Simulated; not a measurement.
**Geometry relaxation of BH$_{3}$O$_{3}$**

System: BH$_{3}$O$_{3}$, SMILES OB(O)O.
Method: HF/6-31G*, RHF.

The geometry comes from this level: PBE0-D4/def2-TZVP. Figures and captions count atoms from 1; the log counts them from 0 in places.

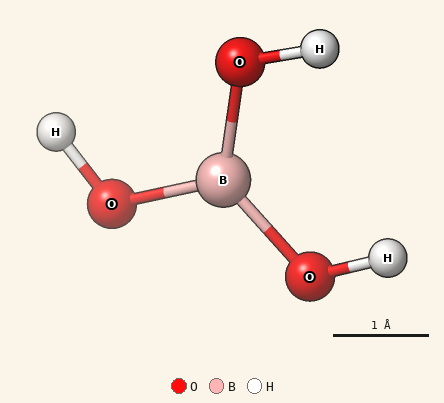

Figure 1. The structure as given in the input (ball-and-stick view, seen at a tilt). Bond lengths as drawn: B–O 1.36 to 1.38 Å and H–O 0.96 Å.

**Input**
```yaml
crystal:
  periodic: [false, false, false]
  atoms:
    - {symbol: O, position_ang: [-1.109700, 0.802600, 0.321900]}
    - {symbol: B, position_ang: [-0.012200, -0.006800, 0.228700]}
    - {symbol: O, position_ang: [0.501200, -0.469300, 1.400100]}
    - {symbol: O, position_ang: [0.600700, -0.381300, -0.945400]}
    - {symbol: H, position_ang: [-1.457400, 1.118600, -0.511500]}
    - {symbol: H, position_ang: [1.266800, -1.028200, 1.254500]}
    - {symbol: H, position_ang: [0.210500, -0.035700, -1.748300]}
basis:
  gaussian:
    orbitals: "6-31G*"
hamiltonian:
  xc: hf
relax: {}
```

Machine: 1 thread of Arm Neoverse V1, 24 GiB of memory available, shared host.

Run as:
```bash
dft run input.yaml --threads 1 --pin off --max-ram 2610MiB --events-out events.jsonl --progress --plain --runs-dir runs
```

**The program's output**
```
The last accepted step is kept in runs//last_step.txt (removed where the run ends without a failure and the disk answers)
Functional definition: HF
  name "HF"
  exchange = exact_x
  correlation = 0
674 factors; integrals over basis functions are off by at most 2.9e-4 eV
mean field evaluation 1: about -6830.8295 eV, gradient 4.6e1 eV
mean field evaluation 2: about -6830.8295 eV, gradient 4.6e1 eV
mean field evaluation 4: about -6834.7065 eV, gradient 2.7e0 eV
mean field evaluation 8: about -6834.7283 eV, gradient 5.9e-5 eV
mean field -6834.72825187 eV, -251.1716305111 hartree, gradient 7.3e-5 eV, S^2 0.000000; 0 other end points of the search recorded, 0 dependent functions left out
the calculation of the forces begins
reference -6834.72825187 eV, -251.1716305111 hartree; 16, 16 occupied and 50, 50 virtual orbitals, 674 factors
relax step   1: F+E_penalty+E_count = -6834.72825187 eV  Δ(F+E_penalty+E_count) = +0.000e0 eV  max|allowed force component| = 8.302e-1 eV/Å  Δτ_max = 0.0000 Å  (24 SCF iters, accepted)
these checks for a lower state are left out or cut short: starts, cluster_reference, orbital_swaps, neighbouring_geometries, increment
674 factors; integrals over basis functions are off by at most 2.8e-4 eV
mean field -6834.74709867 eV, -251.1723231180 hartree, gradient 8.9e-5 eV, S^2 0.000000; 0 other end points of the search recorded, 0 dependent functions left out
the calculation of the forces begins
reference -6834.74709867 eV, -251.1723231180 hartree; 16, 16 occupied and 50, 50 virtual orbitals, 674 factors
relax step   2: F+E_penalty+E_count = -6834.74709867 eV  Δ(F+E_penalty+E_count) = -1.885e-2 eV  max|allowed force component| = 2.450e-1 eV/Å  Δτ_max = 0.0119 Å  (23 SCF iters, accepted)
these checks for a lower state are left out or cut short: starts, cluster_reference, orbital_swaps, neighbouring_geometries, increment
674 factors; integrals over basis functions are off by at most 2.7e-4 eV
mean field evaluation 16: about -6834.7480 eV, gradient 5.7e-4 eV
mean field -6834.74882628 eV, -251.1723866068 hartree, gradient 8.9e-5 eV, S^2 0.000000; 0 other end points of the search recorded, 0 dependent functions left out
the calculation of the forces begins
reference -6834.74882628 eV, -251.1723866068 hartree; 16, 16 occupied and 50, 50 virtual orbitals, 674 factors
relax step   3: F+E_penalty+E_count = -6834.74882628 eV  Δ(F+E_penalty+E_count) = -1.728e-3 eV  max|allowed force component| = 6.626e-2 eV/Å  Δτ_max = 0.0046 Å  (24 SCF iters, accepted)
these checks for a lower state are left out or cut short: starts, cluster_reference, orbital_swaps, neighbouring_geometries, increment
674 factors; integrals over basis functions are off by at most 2.7e-4 eV
mean field -6834.74895066 eV, -251.1723911774 hartree, gradient 8.9e-5 eV, S^2 0.000000; 0 other end points of the search recorded, 0 dependent functions left out
the calculation of the forces begins
reference -6834.74895066 eV, -251.1723911774 hartree; 16, 16 occupied and 50, 50 virtual orbitals, 674 factors
relax step   4: F+E_penalty+E_count = -6834.74895066 eV  Δ(F+E_penalty+E_count) = -1.244e-4 eV  max|allowed force component| = 1.636e-2 eV/Å  Δτ_max = 0.0017 Å  (24 SCF iters, accepted)
these checks for a lower state are left out or cut short: starts, cluster_reference, orbital_swaps, neighbouring_geometries, increment
674 factors; integrals over basis functions are off by at most 2.7e-4 eV
mean field -6834.74898526 eV, -251.1723924492 hartree, gradient 8.9e-5 eV, S^2 0.000000; 0 other end points of the search recorded, 0 dependent functions left out
the calculation of the forces begins
reference -6834.74898526 eV, -251.1723924492 hartree; 16, 16 occupied and 50, 50 virtual orbitals, 674 factors
relax step   5: F+E_penalty+E_count = -6834.74898526 eV  Δ(F+E_penalty+E_count) = -3.461e-5 eV  max|allowed force component| = 6.851e-4 eV/Å  Δτ_max = 0.0026 Å  (24 SCF iters, accepted)
674 factors; integrals over basis functions are off by at most 2.7e-4 eV
mean field evaluation 32: about -6830.8810 eV, gradient 4.7e1 eV
```

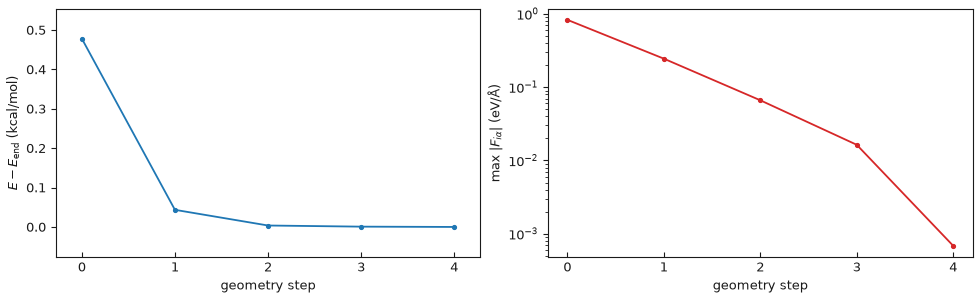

Figure 2. Progress of the relaxation, step by step (the first geometry is step 0 here and step 1 in the log). The largest moves after the best rigid fit, 0.013 Å, are those of O1 and O4. Largest moves by element: O 0.013 Å, H 0.012 Å, B 0.003 Å. Among the contacts that change: O3–H6 0.959 → 0.946 Å, O1–H5 0.957 → 0.944 Å, B2–O3 1.360 → 1.351 Å, O1–B2 1.367 → 1.359 Å. The energy falls by 0.48 kcal/mol in 4 geometry steps. Largest force component: 0.83 eV/Å at the start, 0.00068 eV/Å at the end. (Atoms are counted from 1 in the order of the input.)

```
mean field -6834.74898526 eV, -251.1723924492 hartree, gradient 8.9e-5 eV, S^2 0.000000; 1 other end points of the search recorded, 0 dependent functions left out
the calculation of the forces begins
reference -6834.74898526 eV, -251.1723924492 hartree; 16, 16 occupied and 50, 50 virtual orbitals, 674 factors
Total energy: -6834.74898526 eV, -251.1723924492 hartree
Atom 0 at    -1.103586     0.798786     0.311291 Å, force     0.000303    -0.000253     0.000187 eV/Å
Atom 1 at    -0.012106    -0.007044     0.232145 Å, force    -0.000176     0.000189    -0.000039 eV/Å
Atom 2 at     0.504394    -0.471014     1.391625 Å, force    -0.000379     0.000209    -0.000559 eV/Å
Atom 3 at     0.591076    -0.374405    -0.940668 Å, force     0.000096    -0.000060    -0.000685 eV/Å
Atom 4 at    -1.449974     1.112832    -0.508642 Å, force    -0.000229     0.000181     0.000304 eV/Å
Atom 5 at     1.259803    -1.022825     1.250289 Å, force     0.000166    -0.000072     0.000519 eV/Å
Atom 6 at     0.210292    -0.036430    -1.736040 Å, force     0.000219    -0.000194     0.000273 eV/Å
Dipole moment:     0.001368     0.047114    -0.697618 e Å
```

**Trajectory as extended XYZ (Å, eV, eV/Å), 5 frames, from step=1 to step=5**
```
7
Properties=species:S:1:pos:R:3:forces:R:3 step=1 energy=-6834.72825
O    -1.1097    0.8026    0.3219    0.0656   0.0085  -0.8302
B    -0.0122   -0.0068    0.2287    0.0317  -0.0425   0.2786
O     0.5012   -0.4693    1.4001    0.4824  -0.3246  -0.4906
O     0.6007   -0.3813   -0.9454   -0.5478   0.4280  -0.2993
H    -1.4574    1.1186   -0.5115    0.2291  -0.2142   0.6351
H     1.2668   -1.0282    1.2545   -0.5720   0.4166   0.1210
H     0.2105   -0.0357   -1.7483    0.3111  -0.2718   0.5854
7
Properties=species:S:1:pos:R:3:forces:R:3 step=2 energy=-6834.74710
O    -1.1056    0.8000    0.3152    0.0768  -0.0400  -0.2450
B    -0.0119   -0.0070    0.2298    0.0094  -0.0204   0.1856
O     0.5028   -0.4701    1.3945    0.0914  -0.0543  -0.1942
O     0.5949   -0.3772   -0.9426   -0.1711   0.1293  -0.0269
H    -1.4489    1.1121   -0.5097    0.0219  -0.0259   0.1396
H     1.2600   -1.0228    1.2493   -0.1085   0.0775   0.0448
H     0.2086   -0.0351   -1.7365    0.0801  -0.0662   0.0962
7
Properties=species:S:1:pos:R:3:forces:R:3 step=3 energy=-6834.74883
O    -1.1035    0.7987    0.3117    0.0151  -0.0097  -0.0300
B    -0.0119   -0.0072    0.2318   -0.0024  -0.0013   0.0663
O     0.5038   -0.4706    1.3921    0.0007   0.0008  -0.0258
O     0.5916   -0.3748   -0.9404   -0.0165   0.0120  -0.0024
H    -1.4468    1.1106   -0.5103   -0.0206   0.0153   0.0008
H     1.2589   -1.0220    1.2483    0.0133  -0.0109   0.0142
H     0.2077   -0.0347   -1.7332    0.0104  -0.0062  -0.0231
7
Properties=species:S:1:pos:R:3:forces:R:3 step=4 energy=-6834.74895
O    -1.1035    0.7988    0.3111    0.0086  -0.0053  -0.0032
B    -0.0119   -0.0071    0.2324   -0.0046  -0.0006   0.0164
O     0.5043   -0.4710    1.3920   -0.0022   0.0031  -0.0075
O     0.5911   -0.3745   -0.9404   -0.0034   0.0032   0.0042
H    -1.4481    1.1115   -0.5100   -0.0105   0.0081  -0.0026
H     1.2595   -1.0225    1.2493    0.0084  -0.0067   0.0065
H     0.2086   -0.0353   -1.7343    0.0037  -0.0018  -0.0137
7
Properties=species:S:1:pos:R:3:forces:R:3 step=5 energy=-6834.74899
O    -1.1036    0.7988    0.3113    0.0003  -0.0003   0.0002
B    -0.0121   -0.0070    0.2321   -0.0002   0.0002   0.0000
O     0.5044   -0.4710    1.3916   -0.0004   0.0002  -0.0006
O     0.5911   -0.3744   -0.9407    0.0001  -0.0001  -0.0007
H    -1.4500    1.1128   -0.5086   -0.0002   0.0002   0.0003
H     1.2598   -1.0228    1.2503    0.0002  -0.0001   0.0005
H     0.2103   -0.0364   -1.7360    0.0002  -0.0002   0.0003
```

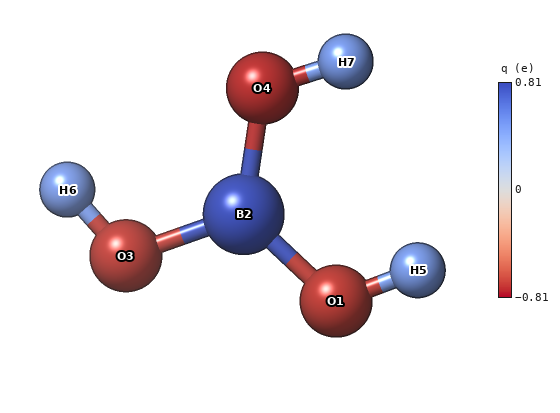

Figure 3. Mulliken charges, as the colour of each atom (ball-and-stick view, seen at a tilt; atoms are numbered from 1 in the order of the input). By element: O −0.73 to −0.69, B +0.77 and H +0.44 to +0.46 e.

**Summary**

| quantity | value |
| --- | --- |
| outcome | converged |
| total energy | −251.172392 hartree |
| basis functions | 66 |
| largest force | 0.001 eV/Å |
| SCF solution under orbital rotations | stable |
| dipole moment | 3.36 D |
| wall time | 5.1 s |
| peak memory | 0.099 GiB |
